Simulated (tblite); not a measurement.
# IPEA1-xTB run of [MoO4]2− ([MoO4]2-)

Aim: the vertical singlet–triplet gap of [MoO4]2− ([MoO4]2-) at IPEA1-xTB, from 2 runs. 

The results are computed with tblite 0.8.0.

7 further runs of the same task are left out: 7 set aside as unsound or not needed.

**1. The system as given**

[MoO4]2− has 5 atoms, charge -2, and is taken as a singlet. As SMILES, `[O]=[Mo-2](=[O])(=[O])=[O]`. The shape comes from GFN2-xTB, which is rough for such elements, and wasn't checked as a minimum.

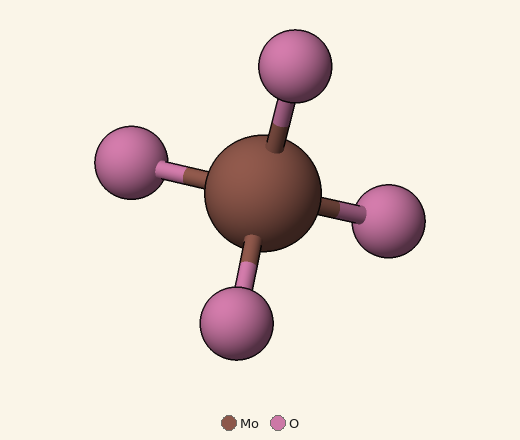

The structure, seen from a chosen angle (molybdenum brown, oxygen pink).

**2. Energy and forces at IPEA1-xTB**

Contents of xtb_job.py:

```python
"""IPEA1-xTB energy and gradient"""
import json
import numpy as np
from tblite.interface import Calculator
from tblite.interface import symbols_to_numbers

geometry = """
Mo    -0.000770    -0.000020     0.000380
O      0.010420    -0.017700     1.700210
O      1.598490     0.010230    -0.576940
O     -0.807910     1.392550    -0.547160
O     -0.800230    -1.385070    -0.576500
"""
lines = [l.split() for l in geometry.strip().splitlines()]
symbols = [l[0] for l in lines]
numbers = np.array(symbols_to_numbers(symbols))
positions = np.array([l[1:4] for l in lines], float) / 0.52917721

xtb = Calculator("IPEA1-xTB", numbers, positions, charge=-2, uhf=0)
xtb.set("accuracy", 0.1)
xtb.add("spin-polarization", 1.0)
res = xtb.singlepoint()

print(f"total energy: {res.get('energy') * 2625.4996:.8f} kJ/mol")
eps = np.atleast_2d(res.get("orbital-energies")) * 27.211386
occ = np.atleast_2d(res.get("orbital-occupations"))
filled = occ.sum(axis=0) if eps.shape[0] == 1 else occ[0]
homo = np.nonzero(filled > 0.5)[0].max()
print("  MO   occupation   energy/eV")
for i in range(max(0, homo - 4), min(eps.shape[1], homo + 5)):
    print(f"{i + 1:4d} {filled[i]:10.4f} {eps[0, i]:12.4f}")
mu = res.get("dipole") * 2.541746
print(f"|mu|: {np.linalg.norm(mu):.4f} D, components " + " ".join(f"{c:.4f}" for c in mu))
q = res.get("charges")
g = res.get("gradient")
print("atom     charge      dE/dx        dE/dy        dE/dz   (Eh/bohr)")
for i, s in enumerate(symbols):
    print(f"{s:<2}{i + 1:<3} {q[i]:9.4f} {g[i, 0]:12.7f} {g[i, 1]:12.7f} {g[i, 2]:12.7f}")
print(f"gradient norm {np.linalg.norm(g):.6f} Eh/bohr")
out = {k: np.asarray(res.get(k)).tolist() for k in ("energy", "gradient", "charges", "dipole", "orbital-energies", "orbital-occupations")}
out.update(symbols=symbols, positions=(positions * 0.529177210903).tolist())
json.dump(out, open("results.json", "w"))
```

Launch:

```console
$ python xtb_job.py
```

The program printed:

```text
------------------------------------------------------------
  cycle        total energy    energy error   density error
------------------------------------------------------------
      1     -20.67362344204  -2.0755541E+01   7.3828007E-01
      2     -20.38911892420   2.8450452E-01   5.3385631E-01
      3     -21.35153451517  -9.6241559E-01   2.9493047E-01
      4     -21.44618595143  -9.4651436E-02   2.4119849E-02
      5     -21.44846416822  -2.2782168E-03   2.2654428E-03
      6     -21.44846660818  -2.4399534E-06   1.0187469E-03
      7     -21.44847531971  -8.7115348E-06   1.0975516E-04
      8     -21.44847537452  -5.4810801E-08   4.8310616E-06
      9     -21.44847537458  -5.3848481E-11   2.4371811E-06
     10     -21.44847537459  -1.4960477E-11   1.0751519E-06
------------------------------------------------------------

 total:                                   0.005 sec
total energy: -56312.96351660 kJ/mol
  MO   occupation   energy/eV
  12     1.0000      -2.4518
  13     1.0000      -2.4512
  14     1.0000      -1.9933
  15     1.0000      -1.9925
  16     1.0000      -1.9919
  17     0.0000       6.0119
  18     0.0000       6.0184
  19     0.0000       6.0959
  20     0.0000       6.5525
|mu|: 0.0078 D, components -0.0068 -0.0003 0.0038
atom     charge      dE/dx        dE/dy        dE/dz   (Eh/bohr)
Mo1      0.2593   -0.0002808   -0.0000398    0.0002222
O 2     -0.5648   -0.0000109    0.0001012   -0.0086949
O 3     -0.5648   -0.0080928   -0.0000641    0.0028481
O 4     -0.5648    0.0041925   -0.0069528    0.0027400
O 5     -0.5648    0.0041919    0.0069557    0.0028845
gradient norm 0.017235 Eh/bohr
```

Run time: 0.14 s. Hardware: 1 thread of Intel Xeon at 2.70GHz, shared host.

**3. The triplet, same level**

Contents of run.py:

```python
import json
import numpy as np
from ase import Atoms
from ase.units import Bohr
from tblite.ase import TBLite
from ase.units import kcal, mol as mol_
from ase.units import Debye

molecule = Atoms(["Mo", "O", "O", "O", "O"], positions=Bohr * np.array([
    [-0.001455, -0.000038, 0.000718],
    [0.019691, -0.033448, 3.212931],
    [3.020708, 0.019332, -1.090259],
    [-1.526729, 2.631538, -1.033983],
    [-1.512216, -2.617403, -1.089427],
]))
start = molecule.get_positions()

molecule.calc = TBLite(
    method="IPEA1-xTB",
    charge=-2,
    multiplicity=3,
    accuracy=0.1,
    spin_polarization=1.0,
)
print(f"Potential energy: {molecule.get_potential_energy() / (kcal / mol_):.6f} kcal/mol")
print(f"Dipole: {np.linalg.norm(molecule.get_dipole_moment()) / Debye:.4f} D")
print("Charges:", np.round(molecule.get_charges(), 4))
print("Forces (eV/angstrom):")
for a, F in zip(molecule, molecule.get_forces()):
    print(f"{a.symbol:<2} {F[0]:11.6f} {F[1]:11.6f} {F[2]:11.6f}")
json.dump(dict(energy=molecule.get_potential_energy(), forces=molecule.get_forces().tolist(), dipole=molecule.get_dipole_moment().tolist(), charges=molecule.get_charges().tolist(),
               symbols=molecule.get_chemical_symbols(), start=start.tolist(), final=molecule.positions.tolist()), open("results.json", "w"))
```

Launch:

```console
$ python run.py
```

The program printed:

```text
------------------------------------------------------------
  cycle        total energy    energy error   density error
------------------------------------------------------------
      1     -20.38008888010  -2.0462007E+01   7.0136743E-01
      2     -19.78675389792   5.9333498E-01   6.0854746E-01
      3     -21.05552182561  -1.2687679E+00   2.8969718E-01
      4     -20.33402922493   7.2149260E-01   2.4463875E-01
      5     -21.09428512156  -7.6025590E-01   8.5232669E-02
      6     -21.08794499155   6.3401300E-03   9.5197117E-02
      7     -21.12421147594  -3.6266484E-02   7.2240621E-02
      8     -21.14302073950  -1.8809264E-02   5.4581615E-02
      9     -21.14338291221  -3.6217271E-04   5.4467401E-02
     10     -21.15154166431  -8.1587521E-03   4.2855072E-02
     11     -21.15753153109  -5.9898668E-03   3.3128883E-02
     12     -21.16119757502  -3.6660439E-03   2.5517245E-02
     13     -21.16245715598  -1.2595810E-03   2.2317820E-02
     14     -21.16109524244   1.3619135E-03   2.5518351E-02
     15     -21.16500972319  -3.9144808E-03   1.4029125E-02
     16     -21.16489890961   1.1081358E-04   1.4570086E-02
     17     -21.16509026761  -1.9135800E-04   1.4075811E-02
     18     -21.16625437025  -1.1641026E-03   7.1953194E-03
     19     -21.16647444198  -2.2007173E-04   4.3996936E-03
     20     -21.16618178039   2.9266158E-04   8.0947264E-03
     21     -21.16639065521  -2.0887482E-04   5.0856781E-03
     22     -21.16640021165  -9.5564409E-06   4.5953821E-03
     23     -21.16639350722   6.7044360E-06   4.6276456E-03
     24     -21.16648183914  -8.8331920E-05   2.9948989E-03
     25     -21.16652817881  -4.6339675E-05   5.4620558E-04
     26     -21.16652805409   1.2472332E-07   3.7062248E-04
     27     -21.16652349461   4.5594826E-06   9.8594225E-04
     28     -21.16652647782  -2.9832190E-06   6.6980171E-04
     29     -21.16652788726  -1.4094323E-06   4.6220545E-04
     30     -21.16652835458  -4.6731969E-07   3.7148900E-04
     31     -21.16652843132  -7.6739301E-08   3.5218210E-04
     32     -21.16652907364  -6.4232855E-07   9.5405070E-05
     33     -21.16652908060  -6.9540569E-09   8.6303422E-05
     34     -21.16652912359  -4.2989953E-08   6.7159445E-06
     35     -21.16652912361  -2.0442315E-11   6.5281273E-06
     36     -21.16652912380  -1.9393553E-10   3.8816966E-06
     37     -21.16652912389  -8.4906304E-11   3.4428260E-07
------------------------------------------------------------

 total:                                   0.015 sec
Potential energy: -13282.197555 kcal/mol
Dipole: 0.6191 D
Charges: [ 0.1908 -0.5539 -0.5251 -0.5558 -0.556 ]
Forces (eV/angstrom):
Mo    0.223861    0.004187   -0.060189
O    -0.255419    0.002707    1.272313
O     1.297912   -0.011658   -0.607570
O    -0.648784    1.025132   -0.277199
O    -0.617569   -1.020369   -0.327354
```

It took 0.18 s on 1 thread of Intel Xeon at 2.70GHz, shared host.

**4. Outcome**

Level: IPEA1-xTB.

| quantity | value |
| --- | --- |
| singlet: total energy | -21.44848 Eh |
| singlet: HOMO energy | -1.99 eV |
| singlet: LUMO energy | 6.01 eV |
| singlet: HOMO–LUMO gap | 8.00 eV |
| singlet: largest force on an atom | 0.447 eV/Å |
| triplet: total energy | -21.16653 Eh |
| triplet: largest force on an atom | 1.433 eV/Å |
| vertical energy of the triplet above the singlet | 7.672 eV |

At this shape the triplet lies 7.67 eV (177 kcal/mol) above the singlet. For an anion a state so high probably lies above electron detachment. The largest force (singlet) is 0.45 eV/Å: the shape isn't a stationary point for this species at this level. Mulliken charges (singlet) run from -0.56 on O4 to +0.26 on Mo1.
